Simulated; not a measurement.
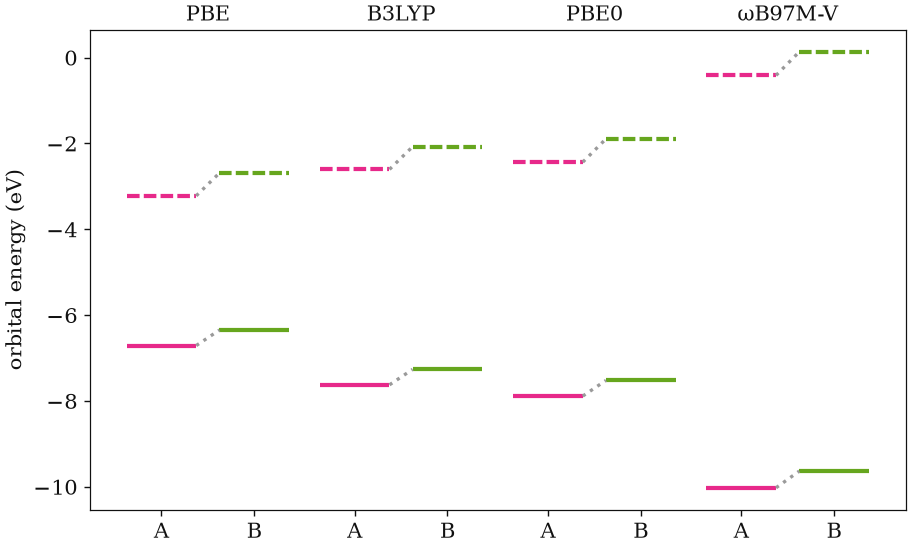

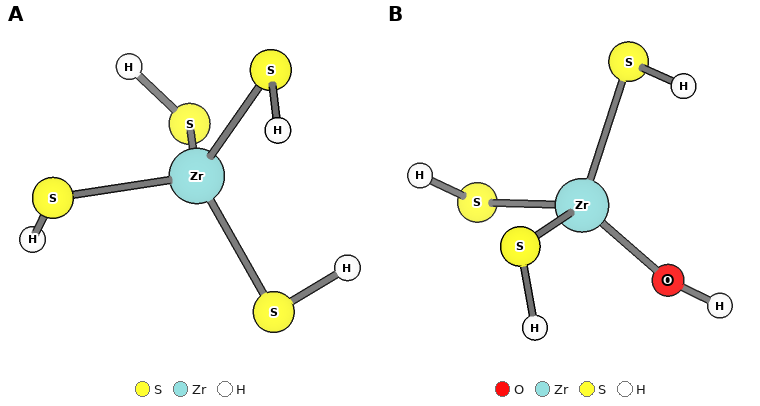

One change: A, ZrH₄S₄ (SMILES [SH][Zr]([SH])([SH])[SH]), becomes B, ZrH₄S₃O (SMILES [OH][Zr]([SH])([SH])[SH]). SH on Zr is replaced by OH. HOMO (solid) and LUMO (dashed) computed in def2-TZVPP at PBE0-D4/def2-TZVP geometries, both minima by their frequencies, gas phase. Empty levels above zero depend strongly on the basis.

Question: What does the change do to HOMO and LUMO?

Answer: PBE: the HOMO rises by 0.36 eV, the LUMO rises by 0.53 eV, and the separation goes from 3.49 to 3.66 eV. B3LYP: the HOMO rises by 0.36 eV, the LUMO rises by 0.53 eV, and the separation goes from 5.02 to 5.19 eV. PBE0: the HOMO rises by 0.37 eV, the LUMO rises by 0.54 eV, and the separation goes from 5.45 to 5.63 eV. ωB97M-V: the HOMO rises by 0.39 eV, the LUMO rises by 0.55 eV, and the separation goes from 9.61 to 9.77 eV.

Question: Do the functionals agree on the effect?

Answer: They agree on the direction for both levels; the HOMO shift lies between 0.36 and 0.39 eV and the LUMO shift between 0.53 and 0.55 eV, while the separations themselves differ by up to 6.1 eV between functionals.

Caveats: core potentials past krypton.
